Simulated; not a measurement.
**AlN2H6OF: molecular dynamics (part 1 of 5)**

The run: molecular dynamics of AlN2H6OF. Method and program: RKS r2SCANh-D4/def2-SVP.

It belongs to a series of runs on one base structure; here: dynamics from the highest image of the converged band. Figures and captions count atoms from 1; the log counts them from 0 in places.

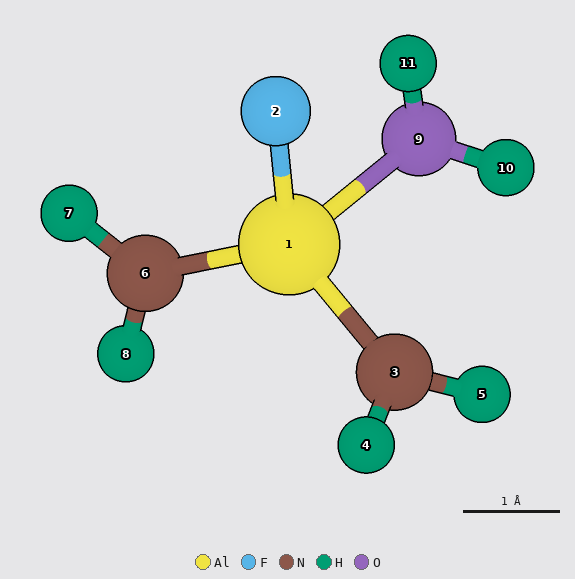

Fig. 1: The structure as given in the input (ball-and-stick view, seen at a tilt; atoms are numbered from 1 in the order of the input). Sticks mark near contacts. Bond lengths as drawn: Al–F 1.71 Å, Al–N 1.77 to 1.79 Å, Al–O 2.02 Å, H–N 1.01 Å and H–O 0.97 Å.

Input:
```yaml
crystal:
  periodic: [false, false, false]
  atoms:
    - { symbol: Al, position_ang: [-0.071131, 0.104855, 0.030421] }
    - { symbol: F, position_ang: [-0.25949, -0.545828, 1.59629] }
    - { symbol: "N", position_ang: [1.543073, 0.12875, -0.745783] }
    - { symbol: H, position_ang: [1.895101, -0.646447, -1.294962] }
    - { symbol: H, position_ang: [2.176378, 0.908655, -0.864934] }
    - { symbol: "N", position_ang: [-1.561417, -0.066388, -0.918367] }
    - { symbol: H, position_ang: [-2.44749, -0.392199, -0.553458] }
    - { symbol: H, position_ang: [-1.644176, 0.111821, -1.910623] }
    - { symbol: O, position_ang: [0.079357, 1.868419, 0.997509] }
    - { symbol: H, position_ang: [0.979432, 2.218914, 0.995474] }
    - { symbol: H, position_ang: [-0.048134, 1.474248, 1.879734] }
basis:
  gaussian: { orbitals: def2-SVP }
hamiltonian:
  xc: r2scanh
  dispersion: d4
md:
  timestep: 0.5
  n_steps: 200
  ensemble: nve
  temperature: 100.0
  initial_velocities: maxwell_boltzmann
  seed: 3782
```

Hardware: 4 threads of Arm Neoverse V2, 24 GiB of memory available, shared host.

Command:
```bash
dft run input.yaml --threads 4 --pin off --max-ram 5120MiB --backend cpu --events-out ev --progress --plain --runs-dir out
```

Log:
```
Engine: dft, aarch64-unknown-linux-gnu
Functional definition: r2SCANh
  parameter a = 0.1
  parameter k0 = 0.174
  parameter k1 = 0.065
  parameter a1 = 4.9479
  exchange = (1 - a)*r2scan_x(k0 = k0, k1 = k1, a1 = a1) + a*exact_x
  correlation = r2scan_c
1085 factors; integrals over basis functions are off by at most 5.0e-4 eV
mean field evaluation 1: about -14414.7669 eV, gradient 9.1e1 eV
mean field evaluation 2: about -14397.2803 eV, gradient 1.2e2 eV
mean field evaluation 4: about -14430.1319 eV, gradient 6.8e0 eV
mean field evaluation 8: about -14430.2231 eV, gradient 2.1e-1 eV
mean field evaluation 16: about -14430.2232 eV, gradient 2.2e-5 eV
mean field -14430.22321225 eV, -530.3009218936 hartree, gradient 2.2e-5 eV, S^2 0.000000; 0 other end points of the search recorded, 0 dependent functions left out
the calculation of the forces begins
reference -14430.22322333 eV, -530.3009223009 hartree; 25, 25 occupied and 79, 79 virtual orbitals, 1085 factors
md step     0: t =     0.00 fs  T =   100.0 K  F+E_penalty+E_count = -14430.27292027 eV  E_kin = 0.116334 eV  conserved = -14430.15658627 eV  (26 SCF iters)
these checks for a lower state are left out or cut short: starts, cluster_reference, orbital_swaps, neighbouring_geometries, increment
1085 factors; integrals over basis functions are off by at most 5.3e-4 eV
mean field -14430.21705478 eV, -530.3006956107 hartree, gradient 4.5e-5 eV, S^2 0.000000; 0 other end points of the search recorded, 0 dependent functions left out
the calculation of the forces begins
reference -14430.21706586 eV, -530.3006960180 hartree; 25, 25 occupied and 79, 79 virtual orbitals, 1085 factors
md step     1: t =     0.50 fs  T =    94.9 K  F+E_penalty+E_count = -14430.26676051 eV  E_kin = 0.110370 eV  conserved = -14430.15639036 eV  (25 SCF iters)
[... from here on the SCF iterations and repeated set-up lines of each step are left out, up to the last step ...]
md step     2: t =     1.00 fs  T =    81.9 K  F+E_penalty+E_count = -14430.25118840 eV  E_kin = 0.095260 eV  conserved = -14430.15592815 eV  (26 SCF iters)
md step     3: t =     1.50 fs  T =    67.0 K  F+E_penalty+E_count = -14430.23333025 eV  E_kin = 0.077913 eV  conserved = -14430.15541750 eV  (26 SCF iters)
md step     4: t =     2.00 fs  T =    56.7 K  F+E_penalty+E_count = -14430.22107548 eV  E_kin = 0.065975 eV  conserved = -14430.15510058 eV  (25 SCF iters)
md step     5: t =     2.50 fs  T =    55.2 K  F+E_penalty+E_count = -14430.21933193 eV  E_kin = 0.064210 eV  conserved = -14430.15512228 eV  (22 SCF iters)
md step     6: t =     3.00 fs  T =    62.2 K  F+E_penalty+E_count = -14430.22778762 eV  E_kin = 0.072333 eV  conserved = -14430.15545457 eV  (25 SCF iters)
md step     7: t =     3.50 fs  T =    73.4 K  F+E_penalty+E_count = -14430.24131498 eV  E_kin = 0.085391 eV  conserved = -14430.15592380 eV  (26 SCF iters)
md step     8: t =     4.00 fs  T =    82.8 K  F+E_penalty+E_count = -14430.25262857 eV  E_kin = 0.096316 eV  conserved = -14430.15631277 eV  (25 SCF iters)
md step     9: t =     4.50 fs  T =    85.3 K  F+E_penalty+E_count = -14430.25567361 eV  E_kin = 0.099216 eV  conserved = -14430.15645783 eV  (25 SCF iters)
md step    10: t =     5.00 fs  T =    79.0 K  F+E_penalty+E_count = -14430.24822597 eV  E_kin = 0.091928 eV  conserved = -14430.15629839 eV  (24 SCF iters)
md step    11: t =     5.50 fs  T =    66.2 K  F+E_penalty+E_count = -14430.23285464 eV  E_kin = 0.076962 eV  conserved = -14430.15589235 eV  (26 SCF iters)
md step    12: t =     6.00 fs  T =    52.1 K  F+E_penalty+E_count = -14430.21596696 eV  E_kin = 0.060557 eV  conserved = -14430.15541042 eV  (26 SCF iters)
md step    13: t =     6.50 fs  T =    43.0 K  F+E_penalty+E_count = -14430.20508777 eV  E_kin = 0.050004 eV  conserved = -14430.15508420 eV  (22 SCF iters)
md step    14: t =     7.00 fs  T =    43.1 K  F+E_penalty+E_count = -14430.20525673 eV  E_kin = 0.050161 eV  conserved = -14430.15509531 eV  (22 SCF iters)
md step    15: t =     7.50 fs  T =    52.3 K  F+E_penalty+E_count = -14430.21628244 eV  E_kin = 0.060828 eV  conserved = -14430.15545474 eV  (26 SCF iters)
md step    16: t =     8.00 fs  T =    65.9 K  F+E_penalty+E_count = -14430.23260822 eV  E_kin = 0.076627 eV  conserved = -14430.15598134 eV  (26 SCF iters)
md step    17: t =     8.50 fs  T =    77.1 K  F+E_penalty+E_count = -14430.24608858 eV  E_kin = 0.089682 eV  conserved = -14430.15640688 eV  (25 SCF iters)
md step    18: t =     9.00 fs  T =    80.4 K  F+E_penalty+E_count = -14430.25010653 eV  E_kin = 0.093580 eV  conserved = -14430.15652632 eV  (25 SCF iters)
md step    19: t =     9.50 fs  T =    74.3 K  F+E_penalty+E_count = -14430.24275794 eV  E_kin = 0.086464 eV  conserved = -14430.15629399 eV  (25 SCF iters)
md step    20: t =    10.00 fs  T =    61.7 K  F+E_penalty+E_count = -14430.22758661 eV  E_kin = 0.071753 eV  conserved = -14430.15583386 eV  (27 SCF iters)
md step    21: t =    10.50 fs  T =    48.4 K  F+E_penalty+E_count = -14430.21167519 eV  E_kin = 0.056299 eV  conserved = -14430.15537642 eV  (25 SCF iters)
md step    22: t =    11.00 fs  T =    40.4 K  F+E_penalty+E_count = -14430.20208602 eV  E_kin = 0.046943 eV  conserved = -14430.15514274 eV  (23 SCF iters)
md step    23: t =    11.50 fs  T =    40.6 K  F+E_penalty+E_count = -14430.20244849 eV  E_kin = 0.047219 eV  conserved = -14430.15522912 eV  (23 SCF iters)
md step    24: t =    12.00 fs  T =    48.0 K  F+E_penalty+E_count = -14430.21145455 eV  E_kin = 0.055889 eV  conserved = -14430.15556540 eV  (25 SCF iters)
md step    25: t =    12.50 fs  T =    58.4 K  F+E_penalty+E_count = -14430.22389453 eV  E_kin = 0.067919 eV  conserved = -14430.15597519 eV  (25 SCF iters)
md step    26: t =    13.00 fs  T =    66.3 K  F+E_penalty+E_count = -14430.23336386 eV  E_kin = 0.077085 eV  conserved = -14430.15627850 eV  (25 SCF iters)
md step    27: t =    13.50 fs  T =    67.7 K  F+E_penalty+E_count = -14430.23509706 eV  E_kin = 0.078734 eV  conserved = -14430.15636259 eV  (25 SCF iters)
md step    28: t =    14.00 fs  T =    61.5 K  F+E_penalty+E_count = -14430.22779625 eV  E_kin = 0.071595 eV  conserved = -14430.15620091 eV  (26 SCF iters)
md step    29: t =    14.50 fs  T =    50.0 K  F+E_penalty+E_count = -14430.21406871 eV  E_kin = 0.058218 eV  conserved = -14430.15585071 eV  (25 SCF iters)
md step    30: t =    15.00 fs  T =    37.8 K  F+E_penalty+E_count = -14430.19947885 eV  E_kin = 0.044032 eV  conserved = -14430.15544689 eV  (25 SCF iters)
md step    31: t =    15.50 fs  T =    30.2 K  F+E_penalty+E_count = -14430.19036275 eV  E_kin = 0.035189 eV  conserved = -14430.15517392 eV  (23 SCF iters)
md step    32: t =    16.00 fs  T =    30.7 K  F+E_penalty+E_count = -14430.19094635 eV  E_kin = 0.035762 eV  conserved = -14430.15518394 eV  (23 SCF iters)
md step    33: t =    16.50 fs  T =    39.2 K  F+E_penalty+E_count = -14430.20104690 eV  E_kin = 0.045554 eV  conserved = -14430.15549318 eV  (26 SCF iters)
md step    34: t =    17.00 fs  T =    51.5 K  F+E_penalty+E_count = -14430.21587758 eV  E_kin = 0.059930 eV  conserved = -14430.15594772 eV  (25 SCF iters)
md step    35: t =    17.50 fs  T =    62.0 K  F+E_penalty+E_count = -14430.22841770 eV  E_kin = 0.072110 eV  conserved = -14430.15630807 eV  (25 SCF iters)
md step    36: t =    18.00 fs  T =    65.9 K  F+E_penalty+E_count = -14430.23307171 eV  E_kin = 0.076680 eV  conserved = -14430.15639131 eV  (26 SCF iters)
md step    37: t =    18.50 fs  T =    62.2 K  F+E_penalty+E_count = -14430.22848376 eV  E_kin = 0.072315 eV  conserved = -14430.15616847 eV  (26 SCF iters)
md step    38: t =    19.00 fs  T =    53.5 K  F+E_penalty+E_count = -14430.21800830 eV  E_kin = 0.062239 eV  conserved = -14430.15576967 eV  (26 SCF iters)
md step    39: t =    19.50 fs  T =    45.0 K  F+E_penalty+E_count = -14430.20773128 eV  E_kin = 0.052324 eV  conserved = -14430.15540727 eV  (26 SCF iters)
md step    40: t =    20.00 fs  T =    41.2 K  F+E_penalty+E_count = -14430.20321814 eV  E_kin = 0.047960 eV  conserved = -14430.15525773 eV  (24 SCF iters)
md step    41: t =    20.50 fs  T =    44.2 K  F+E_penalty+E_count = -14430.20679915 eV  E_kin = 0.051431 eV  conserved = -14430.15536831 eV  (26 SCF iters)
md step    42: t =    21.00 fs  T =    52.6 K  F+E_penalty+E_count = -14430.21680091 eV  E_kin = 0.061149 eV  conserved = -14430.15565169 eV  (28 SCF iters)
md step    43: t =    21.50 fs  T =    62.6 K  F+E_penalty+E_count = -14430.22883623 eV  E_kin = 0.072876 eV  conserved = -14430.15596014 eV  (26 SCF iters)
md step    44: t =    22.00 fs  T =    70.4 K  F+E_penalty+E_count = -14430.23807034 eV  E_kin = 0.081900 eV  conserved = -14430.15617068 eV  (25 SCF iters)
md step    45: t =    22.50 fs  T =    73.0 K  F+E_penalty+E_count = -14430.24117673 eV  E_kin = 0.084953 eV  conserved = -14430.15622333 eV  (25 SCF iters)
md step    46: t =    23.00 fs  T =    69.8 K  F+E_penalty+E_count = -14430.23734808 eV  E_kin = 0.081236 eV  conserved = -14430.15611241 eV  (25 SCF iters)
md step    47: t =    23.50 fs  T =    62.4 K  F+E_penalty+E_count = -14430.22841338 eV  E_kin = 0.072542 eV  conserved = -14430.15587152 eV  (24 SCF iters)
md step    48: t =    24.00 fs  T =    53.9 K  F+E_penalty+E_count = -14430.21825789 eV  E_kin = 0.062680 eV  conserved = -14430.15557771 eV  (24 SCF iters)
md step    49: t =    24.50 fs  T =    48.3 K  F+E_penalty+E_count = -14430.21153019 eV  E_kin = 0.056176 eV  conserved = -14430.15535438 eV  (25 SCF iters)
md step    50: t =    25.00 fs  T =    48.5 K  F+E_penalty+E_count = -14430.21169259 eV  E_kin = 0.056366 eV  conserved = -14430.15532645 eV  (25 SCF iters)
md step    51: t =    25.50 fs  T =    54.7 K  F+E_penalty+E_count = -14430.21914340 eV  E_kin = 0.063612 eV  conserved = -14430.15553166 eV  (24 SCF iters)
md step    52: t =    26.00 fs  T =    64.3 K  F+E_penalty+E_count = -14430.23070236 eV  E_kin = 0.074833 eV  conserved = -14430.15586916 eV  (24 SCF iters)
md step    53: t =    26.50 fs  T =    73.1 K  F+E_penalty+E_count = -14430.24116877 eV  E_kin = 0.085017 eV  conserved = -14430.15615142 eV  (24 SCF iters)
md step    54: t =    27.00 fs  T =    77.3 K  F+E_penalty+E_count = -14430.24616127 eV  E_kin = 0.089936 eV  conserved = -14430.15622552 eV  (25 SCF iters)
md step    55: t =    27.50 fs  T =    76.0 K  F+E_penalty+E_count = -14430.24444845 eV  E_kin = 0.088384 eV  conserved = -14430.15606492 eV  (25 SCF iters)
md step    56: t =    28.00 fs  T =    71.0 K  F+E_penalty+E_count = -14430.23838005 eV  E_kin = 0.082605 eV  conserved = -14430.15577475 eV  (25 SCF iters)
md step    57: t =    28.50 fs  T =    66.0 K  F+E_penalty+E_count = -14430.23232128 eV  E_kin = 0.076804 eV  conserved = -14430.15551732 eV  (25 SCF iters)
md step    58: t =    29.00 fs  T =    64.3 K  F+E_penalty+E_count = -14430.23019912 eV  E_kin = 0.074787 eV  conserved = -14430.15541182 eV  (25 SCF iters)
md step    59: t =    29.50 fs  T =    67.2 K  F+E_penalty+E_count = -14430.23366658 eV  E_kin = 0.078190 eV  conserved = -14430.15547630 eV  (24 SCF iters)
md step    60: t =    30.00 fs  T =    74.0 K  F+E_penalty+E_count = -14430.24177032 eV  E_kin = 0.086124 eV  conserved = -14430.15564613 eV  (25 SCF iters)
md step    61: t =    30.50 fs  T =    82.6 K  F+E_penalty+E_count = -14430.25188252 eV  E_kin = 0.096044 eV  conserved = -14430.15583866 eV  (25 SCF iters)
md step    62: t =    31.00 fs  T =    90.2 K  F+E_penalty+E_count = -14430.26097367 eV  E_kin = 0.104975 eV  conserved = -14430.15599825 eV  (25 SCF iters)
md step    63: t =    31.50 fs  T =    94.9 K  F+E_penalty+E_count = -14430.26653892 eV  E_kin = 0.110446 eV  conserved = -14430.15609340 eV  (24 SCF iters)
md step    64: t =    32.00 fs  T =    95.5 K  F+E_penalty+E_count = -14430.26716357 eV  E_kin = 0.111070 eV  conserved = -14430.15609323 eV  (25 SCF iters)
md step    65: t =    32.50 fs  T =    92.0 K  F+E_penalty+E_count = -14430.26301668 eV  E_kin = 0.107047 eV  conserved = -14430.15596963 eV  (27 SCF iters)
md step    66: t =    33.00 fs  T =    86.4 K  F+E_penalty+E_count = -14430.25620412 eV  E_kin = 0.100464 eV  conserved = -14430.15574050 eV  (25 SCF iters)
md step    67: t =    33.50 fs  T =    81.6 K  F+E_penalty+E_count = -14430.25038640 eV  E_kin = 0.094883 eV  conserved = -14430.15550376 eV  (25 SCF iters)
md step    68: t =    34.00 fs  T =    80.7 K  F+E_penalty+E_count = -14430.24922815 eV  E_kin = 0.093826 eV  conserved = -14430.15540172 eV  (25 SCF iters)
md step    69: t =    34.50 fs  T =    84.9 K  F+E_penalty+E_count = -14430.25426889 eV  E_kin = 0.098753 eV  conserved = -14430.15551578 eV  (24 SCF iters)
md step    70: t =    35.00 fs  T =    92.8 K  F+E_penalty+E_count = -14430.26374388 eV  E_kin = 0.107955 eV  conserved = -14430.15578840 eV  (25 SCF iters)
md step    71: t =    35.50 fs  T =   100.9 K  F+E_penalty+E_count = -14430.27347110 eV  E_kin = 0.117416 eV  conserved = -14430.15605498 eV  (25 SCF iters)
md step    72: t =    36.00 fs  T =   105.9 K  F+E_penalty+E_count = -14430.27931917 eV  E_kin = 0.123157 eV  conserved = -14430.15616232 eV  (24 SCF iters)
md step    73: t =    36.50 fs  T =   106.1 K  F+E_penalty+E_count = -14430.27953007 eV  E_kin = 0.123463 eV  conserved = -14430.15606662 eV  (24 SCF iters)
md step    74: t =    37.00 fs  T =   102.8 K  F+E_penalty+E_count = -14430.27542440 eV  E_kin = 0.119580 eV  conserved = -14430.15584418 eV  (24 SCF iters)
md step    75: t =    37.50 fs  T =    98.6 K  F+E_penalty+E_count = -14430.27029758 eV  E_kin = 0.114674 eV  conserved = -14430.15562375 eV  (25 SCF iters)
md step    76: t =    38.00 fs  T =    96.3 K  F+E_penalty+E_count = -14430.26748983 eV  E_kin = 0.111989 eV  conserved = -14430.15550111 eV  (25 SCF iters)
md step    77: t =    38.50 fs  T =    97.5 K  F+E_penalty+E_count = -14430.26890211 eV  E_kin = 0.113404 eV  conserved = -14430.15549818 eV  (25 SCF iters)
md step    78: t =    39.00 fs  T =   102.3 K  F+E_penalty+E_count = -14430.27459479 eV  E_kin = 0.119010 eV  conserved = -14430.15558520 eV  (25 SCF iters)
md step    79: t =    39.50 fs  T =   109.6 K  F+E_penalty+E_count = -14430.28319103 eV  E_kin = 0.127466 eV  conserved = -14430.15572514 eV  (24 SCF iters)
md step    80: t =    40.00 fs  T =   117.4 K  F+E_penalty+E_count = -14430.29245769 eV  E_kin = 0.136568 eV  conserved = -14430.15588987 eV  (25 SCF iters)
md step    81: t =    40.50 fs  T =   123.6 K  F+E_penalty+E_count = -14430.29981837 eV  E_kin = 0.143779 eV  conserved = -14430.15603929 eV  (25 SCF iters)
md step    82: t =    41.00 fs  T =   126.3 K  F+E_penalty+E_count = -14430.30303998 eV  E_kin = 0.146932 eV  conserved = -14430.15610823 eV  (25 SCF iters)
md step    83: t =    41.50 fs  T =   124.8 K  F+E_penalty+E_count = -14430.30123211 eV  E_kin = 0.145196 eV  conserved = -14430.15603646 eV  (24 SCF iters)
md step    84: t =    42.00 fs  T =   120.2 K  F+E_penalty+E_count = -14430.29569502 eV  E_kin = 0.139867 eV  conserved = -14430.15582847 eV  (24 SCF iters)
md step    85: t =    42.50 fs  T =   115.3 K  F+E_penalty+E_count = -14430.28976138 eV  E_kin = 0.134177 eV  conserved = -14430.15558444 eV  (24 SCF iters)
md step    86: t =    43.00 fs  T =   113.3 K  F+E_penalty+E_count = -14430.28723427 eV  E_kin = 0.131783 eV  conserved = -14430.15545171 eV  (25 SCF iters)
md step    87: t =    43.50 fs  T =   115.7 K  F+E_penalty+E_count = -14430.29017399 eV  E_kin = 0.134655 eV  conserved = -14430.15551854 eV  (26 SCF iters)
md step    88: t =    44.00 fs  T =   121.9 K  F+E_penalty+E_count = -14430.29759096 eV  E_kin = 0.141849 eV  conserved = -14430.15574186 eV  (24 SCF iters)
md step    89: t =    44.50 fs  T =   129.0 K  F+E_penalty+E_count = -14430.30608386 eV  E_kin = 0.150103 eV  conserved = -14430.15598069 eV  (25 SCF iters)
md step    90: t =    45.00 fs  T =   134.0 K  F+E_penalty+E_count = -14430.31193940 eV  E_kin = 0.155837 eV  conserved = -14430.15610286 eV  (25 SCF iters)
md step    91: t =    45.50 fs  T =   135.0 K  F+E_penalty+E_count = -14430.31314134 eV  E_kin = 0.157074 eV  conserved = -14430.15606760 eV  (25 SCF iters)
md step    92: t =    46.00 fs  T =   132.5 K  F+E_penalty+E_count = -14430.31005121 eV  E_kin = 0.154125 eV  conserved = -14430.15592636 eV  (25 SCF iters)
md step    93: t =    46.50 fs  T =   128.0 K  F+E_penalty+E_count = -14430.30470569 eV  E_kin = 0.148944 eV  conserved = -14430.15576172 eV  (24 SCF iters)
md step    94: t =    47.00 fs  T =   123.7 K  F+E_penalty+E_count = -14430.29959247 eV  E_kin = 0.143962 eV  conserved = -14430.15563000 eV  (24 SCF iters)
md step    95: t =    47.50 fs  T =   121.4 K  F+E_penalty+E_count = -14430.29675600 eV  E_kin = 0.141204 eV  conserved = -14430.15555227 eV  (25 SCF iters)
md step    96: t =    48.00 fs  T =   121.9 K  F+E_penalty+E_count = -14430.29740049 eV  E_kin = 0.141857 eV  conserved = -14430.15554318 eV  (25 SCF iters)
md step    97: t =    48.50 fs  T =   125.5 K  F+E_penalty+E_count = -14430.30162723 eV  E_kin = 0.146003 eV  conserved = -14430.15562403 eV  (24 SCF iters)
md step    98: t =    49.00 fs  T =   131.0 K  F+E_penalty+E_count = -14430.30814561 eV  E_kin = 0.152352 eV  conserved = -14430.15579395 eV  (25 SCF iters)
md step    99: t =    49.50 fs  T =   136.1 K  F+E_penalty+E_count = -14430.31435957 eV  E_kin = 0.158365 eV  conserved = -14430.15599456 eV  (25 SCF iters)
md step   100: t =    50.00 fs  T =   138.5 K  F+E_penalty+E_count = -14430.31729690 eV  E_kin = 0.161175 eV  conserved = -14430.15612141 eV  (24 SCF iters)
md step   101: t =    50.50 fs  T =   136.8 K  F+E_penalty+E_count = -14430.31518501 eV  E_kin = 0.159099 eV  conserved = -14430.15608645 eV  (25 SCF iters)
md step   102: t =    51.00 fs  T =   131.4 K  F+E_penalty+E_count = -14430.30873555 eV  E_kin = 0.152847 eV  conserved = -14430.15588814 eV  (25 SCF iters)
md step   103: t =    51.50 fs  T =   125.1 K  F+E_penalty+E_count = -14430.30111022 eV  E_kin = 0.145478 eV  conserved = -14430.15563176 eV  (24 SCF iters)
md step   104: t =    52.00 fs  T =   121.1 K  F+E_penalty+E_count = -14430.29629503 eV  E_kin = 0.140823 eV  conserved = -14430.15547193 eV  (25 SCF iters)
md step   105: t =    52.50 fs  T =   121.4 K  F+E_penalty+E_count = -14430.29676858 eV  E_kin = 0.141262 eV  conserved = -14430.15550650 eV  (25 SCF iters)
md step   106: t =    53.00 fs  T =   125.8 K  F+E_penalty+E_count = -14430.30203657 eV  E_kin = 0.146331 eV  conserved = -14430.15570525 eV  (25 SCF iters)
md step   107: t =    53.50 fs  T =   131.6 K  F+E_penalty+E_count = -14430.30906606 eV  E_kin = 0.153126 eV  conserved = -14430.15594001 eV  (25 SCF iters)
md step   108: t =    54.00 fs  T =   135.9 K  F+E_penalty+E_count = -14430.31419045 eV  E_kin = 0.158105 eV  conserved = -14430.15608530 eV  (24 SCF iters)
md step   109: t =    54.50 fs  T =   136.6 K  F+E_penalty+E_count = -14430.31502410 eV  E_kin = 0.158929 eV  conserved = -14430.15609521 eV  (27 SCF iters)
md step   110: t =    55.00 fs  T =   133.4 K  F+E_penalty+E_count = -14430.31123711 eV  E_kin = 0.155237 eV  conserved = -14430.15600002 eV  (24 SCF iters)
md step   111: t =    55.50 fs  T =   127.5 K  F+E_penalty+E_count = -14430.30417928 eV  E_kin = 0.148326 eV  conserved = -14430.15585311 eV  (24 SCF iters)
```

The r2SCANh-D4/def2-SVP dynamics run behind this (11 atoms in its input) took 5.4 min on 4 threads of Arm Neoverse V2. The machine was shared, and the program was a development build.
